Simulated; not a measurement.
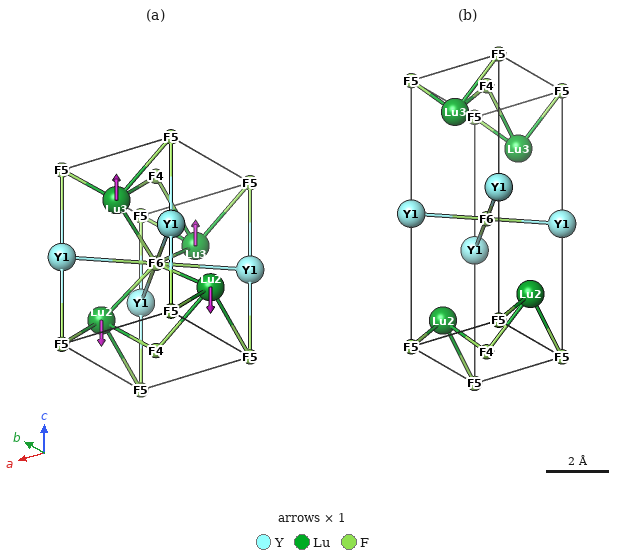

The structure of crystalline YLu₂F₃ (a generated structure, set up in P-4m2) (coarse preliminary run) before (left) and after (right) a relaxation, at one scale. The purple arrows give the displacements (the part carried along by the change of the cell is left out), at their true length.

The picture is a ball-and-stick view of the cell of the calculation, seen from a free direction.

Method: DFT PBE, scalar-relativistic, plane waves, PAW.

The input:
```yaml
crystal:
  lattice:
    - [4.38646705, 0.0, 0.0]
    - [0.0, 4.38646705, 0.0]
    - [0.0, 0.0, 6.24665558]
  atoms:
    - { symbol: "Y", position: [0.0, 0.0, 0.5] }
    - { symbol: Lu, position: [0.0, 0.5, 0.26791] }
    - { symbol: Lu, position: [0.5, 0.0, 0.73209] }
    - { symbol: F, position: [0.5, 0.5, 0.0] }
    - { symbol: F, position: [0.0, 0.0, 0.0] }
    - { symbol: F, position: [0.5, 0.5, 0.5] }
basis:
  ecutwfc: 420
kpoints:
  mp_grid: { grid: [4, 4, 4] }
hamiltonian:
  xc: pbe
scf:
  occupations: { method: gaussian, width: 0.1 }
  lower_state_search: "off"
output:
  forces: true
  stress: true
  eigenvalues: true
relax:
  adjacent_minimum: "off"
  f_tol: 0.04
  max_steps: 70
  cell: { stress_tol: 0.4 }
```

Launched with:
```bash
dft run input.yaml --threads 1 --pin off --max-ram 2560MiB --backend cpu --events-out ev --progress --plain --runs-dir out
```

### Describe what moved and what it gained.

The largest moves relative to the cell, 0.96 Å, are those of Lu2 and Lu3. Lu3 goes along +c. Y and F stay in place. The drawn cell changes as follows: a = b 4.386 → 3.515 Å (−19.9 %), c 6.247 → 9.539 Å (+52.7 %); the volume changes by −1.9 %. Among the contacts that change: Y1–F5 3.123 → 4.770 Å, Y1–Lu2 2.629 → 3.627 Å, Lu2–F6 2.629 → 3.627 Å, Y1–Y1 4.386 → 3.515 Å. Near contacts open, among them: Lu2–F6 (2.63 → 3.63 Å), Lu3–F6 (2.63 → 3.63 Å). Bond angles that change, for instance: F4–Lu2–F4 105.3° → 95.5°, Lu2–F4–Lu2 105.3° → 95.5°, F4–Lu2–F5 68.4° → 63.1°. The space group stays P-4m2 (No. 115). The energy falls by 1287 meV per atom in 19 accepted moves (23 points after the start). The largest force component goes from 3.2 to 0.0079 eV/Å. The pressure goes from −0.13 to 0.02 GPa. The line search rejected the trial step at point 10 of the run, counted from 0. The SCF was repeated 3 times at an unchanged geometry on a basis and grid sized afresh for the cell, which shifted the energy by 138 meV per atom at most.

Cost: the PBE cell relaxation behind this (6 atoms in its input) took 7.6 min (wall time) on one thread of Arm Neoverse V1, with a peak memory of 0.4 GiB. The host was shared with other jobs. The program was a development build.
